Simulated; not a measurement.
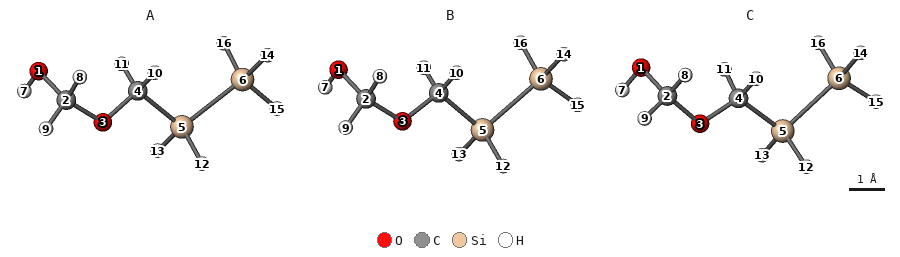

3 geometries from one relaxation of C2H10O2Si2, in shuffled order. The picture is a ball-and-stick view, seen at a tilt.

The run was meant to prepare an end point of a later path (torsion) calculation, from a guessed geometry; whether the relaxed structure still is that end point isn't judged here.

Level of theory: RKS B3LYP/6-31G* in the program. Set-up: no spin polarisation; force threshold 0.015 eV/Å; at most 40 steps.

Order the frames from highest to lowest energy.

C, B, A. They are steps 0, 2, 9, at +0.336 eV, +0.062 eV relative to the last. H9 moves most after the best rigid fit: 0.30 Å. By element the largest moves are H 0.30 Å, C 0.22 Å, O 0.13 Å, Si 0.13 Å. Near-neighbour distances that change, for instance: C4–H11 1.175 → 1.099 Å, O3–C4 1.388 → 1.432 Å, C4–Si5 1.875 → 1.908 Å, Si6–H15 1.457 → 1.490 Å. Bond angles that change, for instance: O3–C4–Si5 116.5° → 107.5°, Si5–C4–H11 104.4° → 111.0°, O1–C2–H8 110.9° → 105.2°. The energy falls by 0.336 eV in 9 geometry steps. The largest force component goes from 3.1 to 0.0081 eV/Å.

Timing: the B3LYP/6-31G* relaxation behind this (16 atoms in its input) took 50 s (wall time) on 2 threads of Arm Neoverse V2, with a peak memory of 0.3 GiB. The command was `dft run input.yaml --threads 2 --pin off --max-ram 3072MiB --backend cpu --events-out ev --progress --plain --runs-dir out`. The host was shared, and the program was a development build.
